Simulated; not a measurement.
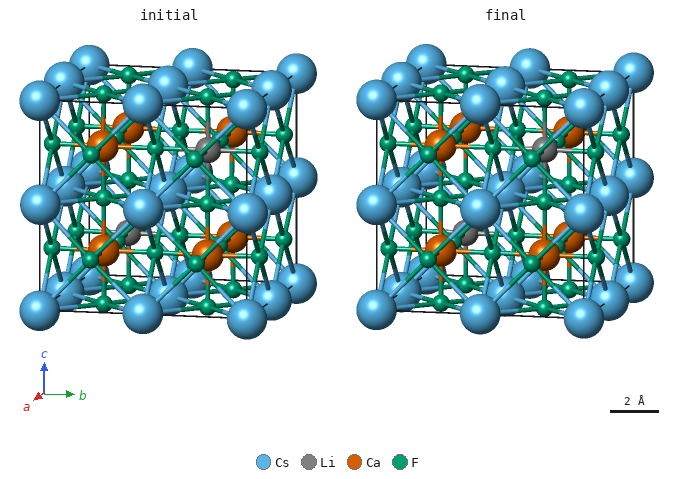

The structure of a defect cell of composition Cs$_{8}$Li$_{2}$Ca$_{6}$F$_{24}$ before (left) and after (right) a relaxation, at one scale.

The picture is a ball-and-stick view of the cell of the calculation, seen slightly off an axis.

Theory: DFT, PBEsol, PAW, plane waves.

Input file:
```yaml
crystal:
  lattice:
    - [8.988828, 0.000000, 0.000000]
    - [0.000000, 8.988828, 0.000000]
    - [0.000000, 0.000000, 8.988828]
  atoms:
    - { symbol: Cs, position: [0.997848, 0.999883, 0.996264] }
    - { symbol: Cs, position: [0.000535, 0.004142, 0.502001] }
    - { symbol: Cs, position: [0.002644, 0.498805, 0.002423] }
    - { symbol: Cs, position: [0.999166, 0.499674, 0.500636] }
    - { symbol: Cs, position: [0.499096, 0.998832, 0.001199] }
    - { symbol: Cs, position: [0.498187, 0.003134, 0.505048] }
    - { symbol: Cs, position: [0.502931, 0.500797, 0.003379] }
    - { symbol: Cs, position: [0.498719, 0.495413, 0.499254] }
    - { symbol: Li, position: [0.251809, 0.249351, 0.250614], spin: 0.143 }
    - { symbol: Li, position: [0.748876, 0.753807, 0.750245], spin: 0.143 }
    - { symbol: Ca, position: [0.251364, 0.249390, 0.751263] }
    - { symbol: Ca, position: [0.250885, 0.751786, 0.252152] }
    - { symbol: Ca, position: [0.250768, 0.750857, 0.752628] }
    - { symbol: Ca, position: [0.749470, 0.250425, 0.251332] }
    - { symbol: Ca, position: [0.752014, 0.245797, 0.748497] }
    - { symbol: Ca, position: [0.748086, 0.750908, 0.248870] }
    - { symbol: F, position: [0.247362, 0.251203, 0.999762], spin: 0.143 }
    - { symbol: F, position: [0.251244, 0.251729, 0.500940], spin: 0.143 }
    - { symbol: F, position: [0.253156, 0.755686, 0.001443] }
    - { symbol: F, position: [0.254557, 0.748305, 0.501061] }
    - { symbol: F, position: [0.751685, 0.250688, 0.997009] }
    - { symbol: F, position: [0.747904, 0.248729, 0.501206] }
    - { symbol: F, position: [0.749187, 0.750276, 0.002672], spin: 0.143 }
    - { symbol: F, position: [0.751133, 0.750598, 0.493397], spin: 0.143 }
    - { symbol: F, position: [0.000137, 0.245775, 0.248553], spin: 0.143 }
    - { symbol: F, position: [0.000888, 0.249724, 0.748750] }
    - { symbol: F, position: [0.000160, 0.755671, 0.250978] }
    - { symbol: F, position: [0.000375, 0.749276, 0.747457], spin: 0.143 }
    - { symbol: F, position: [0.499409, 0.253021, 0.253475], spin: 0.143 }
    - { symbol: F, position: [0.499657, 0.248191, 0.749260] }
    - { symbol: F, position: [0.501161, 0.746649, 0.252822] }
    - { symbol: F, position: [0.498846, 0.750764, 0.754808], spin: 0.143 }
    - { symbol: F, position: [0.248499, 0.997287, 0.250190], spin: 0.143 }
    - { symbol: F, position: [0.249907, 0.000511, 0.748466] }
    - { symbol: F, position: [0.249811, 0.498713, 0.248767], spin: 0.143 }
    - { symbol: F, position: [0.248179, 0.500913, 0.747740] }
    - { symbol: F, position: [0.749704, 0.000779, 0.253248] }
    - { symbol: F, position: [0.745521, 0.001796, 0.750266], spin: 0.143 }
    - { symbol: F, position: [0.750200, 0.498225, 0.252272] }
    - { symbol: F, position: [0.751950, 0.500257, 0.749009], spin: 0.143 }
  symmetry: { detect: false }
kpoints:
  mp_grid: { grid: [1, 1, 1], shift: [0.25, 0.25, 0.25] }
hamiltonian:
  xc: pbesol
magnetization:
  spin_polarized: true
scf:
  occupations: { method: fermi_dirac, width: 0.01 }
relax:
  f_tol: 0.03
  max_steps: 80
  escape_saddle: false
  adjacent_minimum: "off"
output:
  forces: true
  eigenvalues: true
  populations: true
```

Launched with:
```bash
dft run in.yaml --threads 8 --pin off --max-ram 118750MiB --runs-dir r --events-out ev --progress --plain --backend cuda --devices 0, --max-vram 170GiB
```

**Summarise the run.**

After 4 geometry steps the energy has fallen by 0.117 eV per cell of the calculation. The largest force component goes from 0.47 to 0.014 eV/Å. The largest move is that of F24, 0.090 Å along +c. Largest moves by element: F 0.090 Å, Cs 0.053 Å, Ca 0.040 Å, Li 0.020 Å. The cell doesn't change. Some distances before and after: Cs8–F29 3.103 → 3.187 Å, Ca15–F38 2.194 → 2.274 Å, Ca16–F24 2.198 → 2.276 Å, Li10–F24 2.309 → 2.236 Å. Bond angles that change, for instance: Cs6–F24–Li10 87.3° → 90.1°, Cs6–F20–Cs8 92.3° → 89.9°, Cs6–F33–Li9 88.5° → 90.6°.

Timing: the PBEsol relaxation behind this (40 atoms in its input) took 5.6 s of wall time on one NVIDIA GB200 GPU, with 8 threads of Arm Neoverse V2. The host was shared, so the time is rough. The program was a development build.
